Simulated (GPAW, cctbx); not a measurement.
## Bonding in CuSnI6 as X-rays see it

Question: by how much does bonding change the X-ray structure factors of CuSnI6, how firmly does DFT give the change, and what does a routine refinement make of it?

The start was made by putting kin elements into a known structure type; the compound need not exist, or be stable, in this form. All numbers below are calculated.

**1. Find the equilibrium geometry**

The density hangs on the geometry, so cell and atoms are relaxed first, with the symmetry held. The cutoff is set higher than for the density because stress converges slowly with plane waves.

Settings: GPAW 26.7.0, PBE, 570 eV, 3×3×3 k-points, Fermi–Dirac width 0.05 eV, BFGS to 0.03 eV/Å.

```text
cell
1.0
    -3.729500000    6.459683487    0.000000000
    -7.459000000    0.000000000    0.000000000
    -3.729500000    2.153227829    6.808666667
I Sn Cu
6 1 1
Direct
0.197400000 0.588100000 0.238600000
0.975900000 0.197400000 0.238600000
0.588100000 0.975900000 0.238600000
0.802600000 0.411900000 0.761400000
0.024100000 0.802600000 0.761400000
0.411900000 0.024100000 0.761400000
0.000000000 0.000000000 0.000000000
0.500000000 0.500000000 0.500000000
```

```console
$ OMP_NUM_THREADS=1 mpirun -n 4 gpaw python run.py > gpaw.log
```

```text
BFGS:    0      -16.087488        0.908412
BFGS:    1      -16.155945        0.838680
BFGS:    2      -16.629705        0.491189
BFGS:    3      -16.762253        0.635726
...
BFGS:   27      -17.750872        0.052995
BFGS:   28      -17.751823        0.042074
BFGS:   29      -17.753266        0.021555
cell  7.3951 7.3951 7.7016  61.31 61.31 60.00
volume 303.578 A^3, largest force 0.019 eV/A, largest stress 0.08 GPa
```

After 29 steps the volume has changed by -7.5 % and the energy by -1.666 eV; the largest stress left is 0.08 GPa. It took 8.5 min on 4 cores of Arm Neoverse V2 (shared host), peak memory 1.7 GiB.

Relaxed structure: R-3 (no. 148), a = 7.3951 Å, b = 7.3951 Å, c = 19.2295 Å, α = 90.00°, β = 90.00°, γ = 120.00°.

| atom | mult. | x | y | z |
| --- | --- | --- | --- | --- |
| I1 | 18 | 0.3184 | 0.3444 | 0.0859 |
| Sn1 | 3 | 0 | 0 | 0 |
| Cu1 | 3 | 1/3 | 2/3 | 1/6 |

**2. Density and charge transfer**

X-rays see the whole electron density, so the PAW density is rebuilt with its core regions. Subtracting spherical free atoms from the same code cancels the cores and leaves the deformation density Δρ, the part due to bonding.

Settings: PBE, 450 eV, 3×3×3 k-points, Fermi–Dirac width 0.05 eV; primitive cell of 8 atoms.

```console
$ OMP_NUM_THREADS=1 mpirun -n 4 gpaw python run.py > gpaw.log
```

```text
|iter:   1|       0s |  -20.500526 | -0.12 |       |
|iter:   2|       1s |  -18.010043 | -1.05 | -1.10 |
|iter:   3|       2s |  -17.875885 | -2.55 | -1.39 |
...
|iter:  10|       9s |  -17.633343c| -5.80 | -3.35 |
|iter:  11|      10s |  -17.633342c| -6.95 | -3.98 |
|iter:  12|      11s |  -17.633341c| -7.85c| -4.42c|
```

```text
grid (80, 80, 80)  electrons 397.000  moved by bonding 1.161 e
deformation density beyond 0.5 A of the nuclei: max 0.057, min -0.222 e/A^3
atom        x       y       z   Voronoi charge  moment
I 1    0.2585  0.5957  0.2578     -0.059       0.00
I 2    0.8881  0.2585  0.2578     -0.059       0.00
I 3    0.5957  0.8881  0.2578     -0.059       0.00
I 4    0.7415  0.4043  0.7422     -0.059       0.00
I 5    0.1119  0.7415  0.7422     -0.059       0.00
I 6    0.4043  0.1119  0.7422     -0.059       0.00
Sn7    0.0000  0.0000  0.0000      0.246       0.00
Cu8    0.5000  0.5000  0.5000      0.110       0.00
mean inner potential of superposed free atoms 12.890 V
total magnetic moment 0.000 muB
```

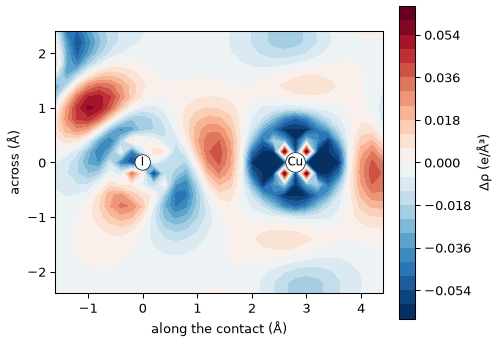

Deformation density in a plane through the shortest contact of the I atom at the origin; red gains electrons, blue loses them.

I gains most (-0.06 e) and Sn loses most (+0.25 e); I is the most electronegative element, but the order of the others doesn't follow electronegativity. Such charges fall far short of formal ones, since overlapping free atoms already put density on their neighbours. Along the shortest contact from the I atom at the map's origin, I–Cu at 2.80 Å, Δρ is +0.04 e/Å³ at the midpoint: little piles up between the atoms. At the midpoints of other shortest contacts it is +0.05 (I–Sn, 2.96 Å) e/Å³. Point values carry grid noise of about 0.01 e/Å³. The run needed 12 iterations, 17 s.

**3. From the density to structure factors**

The Fourier components of Δρ, added to those of the free atoms, give the static X-ray structure factors; the Mott–Bethe relation turns them into the Fourier components V of the potential that fast electrons feel.

```text
static structure factors of the conventional cell: F in electrons, V (Mott-Bethe) in volts
   h  k  l      d  |F| table  |F| free   |F| DFT   change   |V| free  |V| DFT  change %
   0  0  3  6.4098    15.066    15.145    15.097   -0.048     0.244    0.254      4.1
   0  1 -1  6.0762    24.516    24.610    24.504   -0.105     0.333    0.353      5.9
   0  1  2  5.3301   287.217   287.163   286.447   -0.716     2.800    2.902      3.7
   0  1 -4  3.8447   153.028   152.847   151.747   -1.101     1.338    1.420      6.1
   1  1  0  3.6975   202.032   202.405   203.171    0.766     1.941    1.888     -2.7
   0  1  5  3.2971    79.327    79.667    79.804    0.137     0.717    0.710     -1.0
   0  0  6  3.2049   607.006   607.728   608.567    0.839     5.413    5.369     -0.8
   1  1  3  3.2029   763.661   764.405   765.019    0.613     6.710    6.679     -0.5
   1  1 -3  3.2029   617.807   617.853   618.151    0.299     5.409    5.394     -0.3
   0  2  1  3.1587   102.654   103.028   102.961   -0.067     0.905    0.909      0.4
   0  2 -2  3.0381    75.405    75.031    74.452   -0.579     0.564    0.591      4.8
   0  2  4  2.6651   312.430   312.109   312.534    0.425     2.468    2.453     -0.6
   0  1 -7  2.5246    84.932    85.389    85.625    0.235     0.663    0.656     -1.1
   0  2 -5  2.4608    15.585    16.001    16.484    0.482     0.110    0.095    -13.4
```

The largest X-ray change is -1.10 e on 0 1 -4, 0.7 % of |F|. For electrons V goes as (Z − F)/g², so a change of F counts against Z − F, which is small at low angle and wherever the atoms' terms cancel: |V| of 0 2 -5 moves by -13.4 % (0.11 to 0.10 V) against +3.0 % in |F|. The last three rows still change by up to 0.48 e; the table stops while the angles are still low. The tabulated Hartree–Fock atoms differ from the free DFT atoms by up to 0.74 e, so the choice of reference atom matters too.

**4. Which functional?**

The same geometry is run with other functionals, to see whether the bonding signal is larger than the spread between approximations. Free atoms are LDA for LDA and PBE otherwise; meta-GGAs and hybrids keep PBE cores. Any other changed setting is in the row's label.

| run | ΔF 0 1 -4 (e) | ΔF 006 (e) | ΔF 110 (e) | q(I) (e) | moved (e) | time |
| --- | --- | --- | --- | --- | --- | --- |
| PBE | -1.101 | +0.839 | +0.766 | -0.059 | 1.161 | 17 s |
| LDA | -1.067 | +0.581 | +0.617 | -0.054 | 1.068 | 16 s |
| SCAN | -1.156 | +0.883 | +0.767 | -0.067 | 1.255 | 95 s |

At the base's settings ΔF(0 1 -4) spans -1.156 to -1.067 e, a spread of 8 % of the PBE value; over the three listed reflections the spread is at most 36 %, so the sign holds and the size hangs on the functional. Times are from shared hosts.

**5. What a spherical-atom refinement makes of it**

Routine crystallography fits spherical atoms. To see the bias, intensities are simulated from tabulated atoms plus the DFT change ΔF, so that bonding alone can misfit (19940 reflections of the full sphere, merged to the counts below, to 0.4 Å, 0.5 % proportional noise plus counting noise, assumed isotropic U as listed, Δρ smeared by the mean U) and refined with cctbx over different ranges.

```csv
range,data,R1,GooF,U I1 (true 0.0075),U Sn1 (true 0.0077),U Cu1 (true 0.0094),largest shift (Å),"Δρ max, min (e/Å³)"
all data,3334,0.0071,0.94,0.0075,0.0077,0.0094,0.0001,"0.57, -0.46"
"low resolution, d > 0.84",366,0.0033,0.93,0.0075,0.0077,0.0093,0.0001,"0.13, -0.13"
"high order, d < 0.75",2828,0.0087,0.94,0.0075,0.0077,0.0094,0.0001,"0.50, -0.47"
"occupancies free, d > 0.7",620,0.0037,0.91,0.0075,0.0077,0.0091,0.0001,"0.18, -0.18"
```

With all data GooF is 0.94, so at this noise the bonding hardly shows; the top residual peak lies 2.88 Å from I and 2.88 Å from I. No U is off by more than 3 s.u. at low resolution. With I1 held at 1 and the scale free, the other occupancies refine to Sn1 0.999(0.001) and Cu1 0.994(0.001), on sites that are all full: they absorb part of the misfit, and only ratios to the fixed site mean anything.

**6. Answer**

Bonding moves 1.16 e in the primitive cell of CuSnI6 and changes the structure factors of the conventional cell in the table above by at most 1.10 e (0 1 -4, 0.7 %), and among reflections above 2 % of the strongest by up to 3.0 % (0 2 -5). The shortest bond, I–Cu, has Δρ = +0.04 e/Å³ at its midpoint. At the base's settings ΔF(0 1 -4) spans -1.156 to -1.067 e, a spread of 8 % of the PBE value; over the three listed reflections the spread is at most 36 %, so the sign holds and the size hangs on the functional. With all data GooF is 0.94, so at this noise the bonding hardly shows. Limits: static density, frozen cores, no spin–orbit coupling.

[Outputs are excerpts: Python notices, other lines and further rows are left out; steps that failed or that the build refused (PBEsol, TPSS) are not shown.]

[Logs are printed without paths, hosts, clocks, repeated set-up lines and the standing remarks that a program may print on its own settings, such as how far it seeks lower states.]
